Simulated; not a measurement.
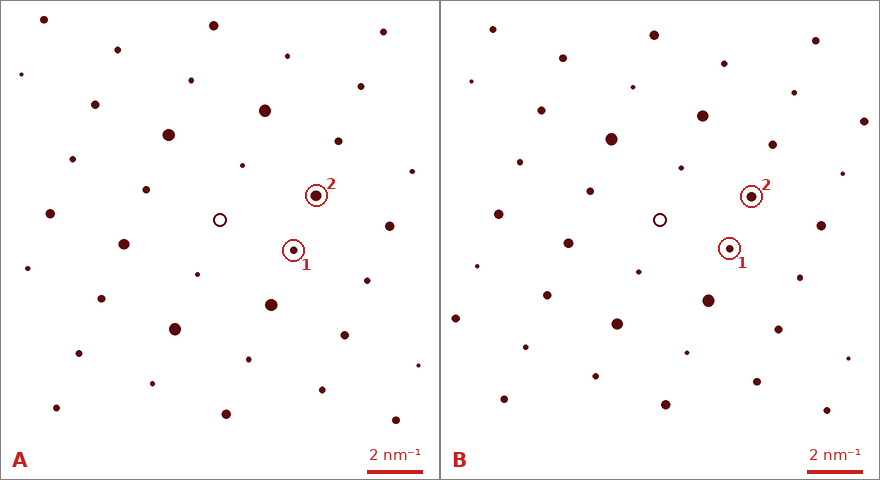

Kinematic electron diffraction patterns (200 kV, B = 0.5 Å², same scale) along [110] of the run's own cell, for the start and the end of one relaxation of EuCoSiH with DFT, PAW plane waves, pbe. k mesh 7×7×5. The start is a generated model structure, and the relaxation ends in the nearest stationary point of its symmetry, not necessarily the ground state. Spot 1 is -1 1 0 and spot 2 is -1 1 1 in both.

Start structure:

```
CELL_PARAMETERS angstrom
4.12920 0.00000 0.00000
-2.06460 3.57600 0.00000
0.00000 0.00000 4.80716
ATOMIC_POSITIONS crystal
H 0.66670 0.33330 0.92500
Si 0.33330 0.66670 0.43370
Co 0.66670 0.33330 0.55680
Eu 0.00000 0.00000 0.00000
```

Q: Which pattern belongs to the start structure, and which to the relaxed one?

A: B is the start: its cell gives d(1) = 3.576 Å, d(2) = 2.869 Å and an angle of 36.6°. A is the relaxed structure, with d(1) = 3.396 Å (-5.0 %), d(2) = 2.728 Å (-4.9 %) and 36.5°.

Q: What did the relaxation do to the structure and the energy?

A: The volume changed by -14.0 % to 15.25 Å³ an atom; with the mean shift removed, the atoms moved by up to 0.23 Å relative to the cell (Si most); the space group stayed P3m1 (No. 156); the free energy fell by 170 meV an atom. Relaxed cell: a = 3.921 Å, b = 3.921 Å, c = 4.582 Å, α = 90.00°, β = 90.00°, γ = 120.00°.

Cost: the run behind this (4 atoms in its input) took 6.9 min of wall time on 2 threads of Arm Neoverse N1, with a peak memory of 0.64 GiB. Launch command: `dft run input.yaml --threads 2 --pin off --max-ram 4096MiB --backend cpu --events-out ev --progress --plain --runs-dir out`. The host was shared, and the program was a development build.
